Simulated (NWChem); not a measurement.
Excited-state calculation, with input and output: BN2H5 (part 1 of 2)

System: BN2H5, SMILES NBN.
Method: TDA (PBE0)/def2-TZVP, RKS (NWChem 7.3.0).

The geometry comes from this level: PBE0-D4/def2-TZVP.

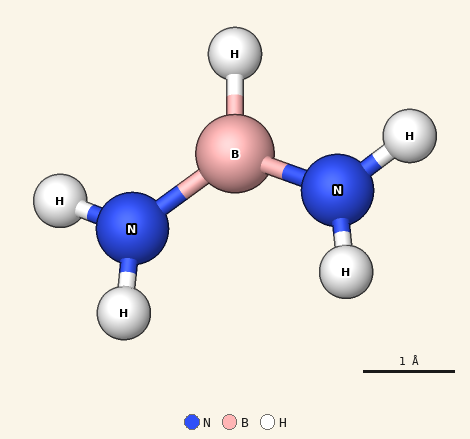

The structure as given in the input (ball-and-stick view, seen at a tilt).

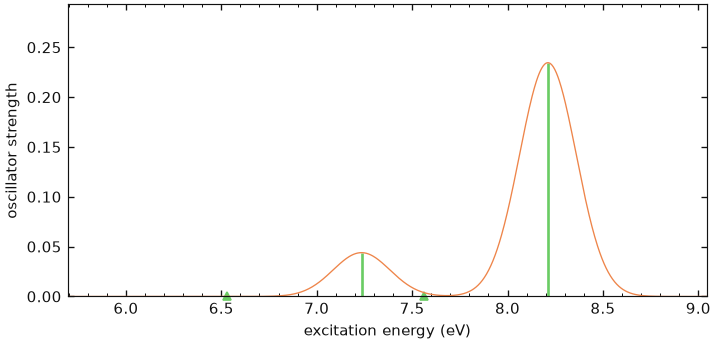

Computed excitations as sticks (degenerate states added up, dark ones marked on the axis), with a Gaussian envelope of 0.35 eV full width at half maximum, scaled to the tallest. Of the 4 states the lowest lies at 6.53 eV (f = 0.000); the strongest line is at 8.21 eV, or 151 nm (f = 0.235).

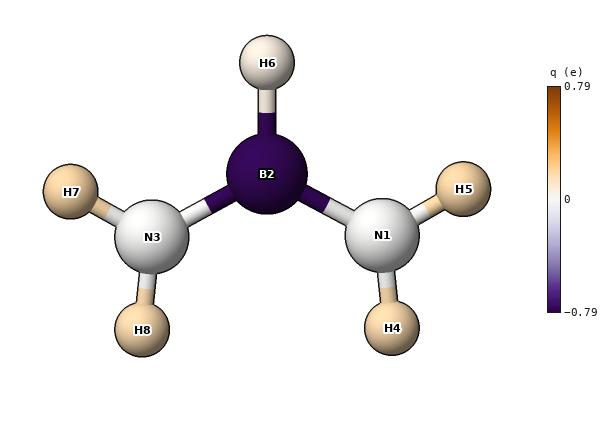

Löwdin charges, as the colour of each atom (ball-and-stick view, seen at a tilt; atoms are numbered from 1 in the order of the input). By element: N 0.00, B −0.75 and H +0.05 to +0.18 e.

These pictures come from the run below.

Input:
```
start bh5n2
memory total 2200 mb
charge 0
geometry noautosym nocenter noautoz
   load format xyz bh5n2.xyz
end
basis spherical bse
   * library def2-TZVP
end
dft
   xc pbe0
   grid fine
   convergence energy 1e-08
   iterations 100
   mulliken
   noprint "final vectors analysis"
end
tddft
   cis
   nroots 4
   notriplet
end
task tddft
```

File bh5n2.xyz:
```
8

N     -0.971000     0.516500    -0.581100
B      0.194200     0.386600     0.200500
N      0.848200    -0.845200     0.401400
H     -1.426800    -0.244500    -1.053400
H     -1.423900     1.400900    -0.713700
H      0.649700     1.368600     0.718000
H      1.676700    -0.919800     0.960900
H      0.545000    -1.720300     0.011600
```

Run as:
```bash
nwchem bh5n2.nw > bh5n2.out
```

What the program printed:
```
Northwest Computational Chemistry Package (NWChem) 7.3.0
             --------------------------------------------------------

           Job information
           ---------------

    nwchem branch   = 7.3.0
    use scalapack   = T
    input           = bh5n2.nw
    prefix          = bh5n2.
    data base       = ./bh5n2.db
    status          = startup
    nproc           =        1

           Memory information
           ------------------

    heap     =     72089600 doubles =      550.0 Mbytes
    stack    =     72089597 doubles =      550.0 Mbytes
    global   =    144179200 doubles =     1100.0 Mbytes (distinct from heap & stack)
    total    =    288358397 doubles =     2200.0 Mbytes
    verify   = yes
    hardfail = no

           Directory information
           ---------------------

  0 permanent = .
  0 scratch   = .

                                NWChem Input Module
                                -------------------

 Scaling coordinates for geometry "geometry" by  1.889725989
 (inverse scale =  0.529177249)

                             Geometry "geometry" -> ""
                             -------------------------

 Output coordinates in angstroms (scale by  1.889725989 to convert to a.u.)

  No.       Tag          Charge          X              Y              Z
 ---- ---------------- ---------- -------------- -------------- --------------
    1 N                    7.0000    -0.97100000     0.51650000    -0.58110000
    2 B                    5.0000     0.19420000     0.38660000     0.20050000
    3 N                    7.0000     0.84820000    -0.84520000     0.40140000
    4 H                    1.0000    -1.42680000    -0.24450000    -1.05340000
    5 H                    1.0000    -1.42390000     1.40090000    -0.71370000
    6 H                    1.0000     0.64970000     1.36860000     0.71800000
    7 H                    1.0000     1.67670000    -0.91980000     0.96090000
    8 H                    1.0000     0.54500000    -1.72030000     0.01160000

      Atomic Mass
      -----------

      N                 14.003070
      B                 11.009310
      H                  1.007825

 Effective nuclear repulsion energy (a.u.)      68.8525998030

            Nuclear Dipole moment (a.u.)
            ----------------------------
        X                 Y               Z
 ---------------- ---------------- ----------------
     0.2496328031    -0.9127376525    -0.6273890282

            XYZ format geometry
            -------------------
     8
 geometry
 N                    -0.97100000     0.51650000    -0.58110000
 B                     0.19420000     0.38660000     0.20050000
 N                     0.84820000    -0.84520000     0.40140000
 H                    -1.42680000    -0.24450000    -1.05340000
 H                    -1.42390000     1.40090000    -0.71370000
 H                     0.64970000     1.36860000     0.71800000
 H                     1.67670000    -0.91980000     0.96090000
 H                     0.54500000    -1.72030000     0.01160000

 ==============================================================================
                                internuclear distances
 ------------------------------------------------------------------------------
       center one      |      center two      | atomic units |  angstroms
 ------------------------------------------------------------------------------
    2 B                |   1 N                |     2.66275  |     1.40906
    3 N                |   2 B                |     2.66271  |     1.40905
    4 H                |   1 N                |     1.89910  |     1.00496
    5 H                |   1 N                |     1.89432  |     1.00243
    6 H                |   2 B                |     2.26736  |     1.19984
    7 H                |   3 N                |     1.89446  |     1.00251
    8 H                |   3 N                |     1.89884  |     1.00483
 ------------------------------------------------------------------------------
                         number of included internuclear distances:          7
 ==============================================================================

 ==============================================================================
                                 internuclear angles
 ------------------------------------------------------------------------------
        center 1       |       center 2       |       center 3       |  degrees
 ------------------------------------------------------------------------------
    2 B                |   1 N                |   4 H                |   124.47
    2 B                |   1 N                |   5 H                |   121.89
    4 H                |   1 N                |   5 H                |   113.64
    1 N                |   2 B                |   3 N                |   122.92
    1 N                |   2 B                |   6 H                |   118.54
    3 N                |   2 B                |   6 H                |   118.54
    2 B                |   3 N                |   7 H                |   121.88
    2 B                |   3 N                |   8 H                |   124.47
    7 H                |   3 N                |   8 H                |   113.64
 ------------------------------------------------------------------------------
                            number of included internuclear angles:          9
 ==============================================================================

 Summary of "ao basis" -> "" (spherical)
 ------------------------------------------------------------------------------
       Tag                 Description            Shells   Functions and Types
 ---------------- ------------------------------  ------  ---------------------
 *                         def2-TZVP                  on all atoms

                                 NWChem DFT Module
                                 -----------------

                      Basis "ao basis" -> "ao basis" (spherical)
                      -----
  [basis functions not shown]

 Summary of "ao basis" -> "ao basis" (spherical)
 ------------------------------------------------------------------------------
       Tag                 Description            Shells   Functions and Types
 ---------------- ------------------------------  ------  ---------------------
 N                         def2-TZVP                11       31   5s3p2d1f
 B                         def2-TZVP                11       31   5s3p2d1f
 H                         def2-TZVP                 4        6   3s1p

 Summary of "ao basis" -> "ao basis" (spherical)
 ------------------------------------------------------------------------------
       Tag                 Description            Shells   Functions and Types
 ---------------- ------------------------------  ------  ---------------------
 N                         def2-TZVP                11       31   5s3p2d1f
 B                         def2-TZVP                11       31   5s3p2d1f
 H                         def2-TZVP                 4        6   3s1p

  Caching 1-el integrals
  itol2e modified to match energy
  convergence criterion.
  tol_rho modified to match energy
  convergence criterion.

            General Information
            -------------------
          SCF calculation type: DFT
          Wavefunction type:  closed shell.
          No. of atoms     :     8
          No. of electrons :    24
           Alpha electrons :    12
            Beta electrons :    12
          Charge           :     0
          Spin multiplicity:     1
          Use of symmetry is: off; symmetry adaption is: off
          Maximum number of iterations: 100
          AO basis - number of functions:   123
                     number of shells:    53
          Convergence on energy requested:  1.00D-08
          Convergence on density requested:  1.00D-05
          Convergence on gradient requested:  5.00D-04

              XC Information
              --------------
                         PBE0 Method XC Functional
                     Hartree-Fock (Exact) Exchange  0.250
          PerdewBurkeErnzerhof Exchange Functional  0.750
            Perdew 1991 LDA Correlation Functional  1.000 local
           PerdewBurkeErnz. Correlation Functional  1.000 non-local

             Grid Information
             ----------------
          Grid used for XC integration:  fine
          Radial quadrature: Mura-Knowles
          Angular quadrature: Lebedev.
          Tag              B.-S. Rad. Rad. Pts. Rad. Cut. Ang. Pts.
          ---              ---------- --------- --------- ---------
          N                   0.65       70          11.0       590
          B                   0.85       70           9.0       590
          H                   0.35       60          12.0       590
          Grid pruning is: on
          Number of quadrature shells:   510
          Spatial weights used:  Erf1

          Convergence Information
          -----------------------
          Convergence aids based upon iterative change in
          total energy or number of iterations.
          Levelshifting, if invoked, occurs when the
          HOMO/LUMO gap drops below (HL_TOL):  1.00D-02
          DIIS, if invoked, will attempt to extrapolate
          using up to (NFOCK): 10 stored Fock matrices.

                    Damping( 0%)  Levelshifting(0.5)       DIIS
                  --------------- ------------------- ---------------
          dE  on:    start            ASAP                start
          dE off:    2 iters        100 iters           100 iters
```

Time and hardware: the NWChem run behind this (8 atoms in its input) took 97 s (wall time) on one thread of Intel Xeon 6975P-C (Granite Rapids). The host was shared, so the time is rough.
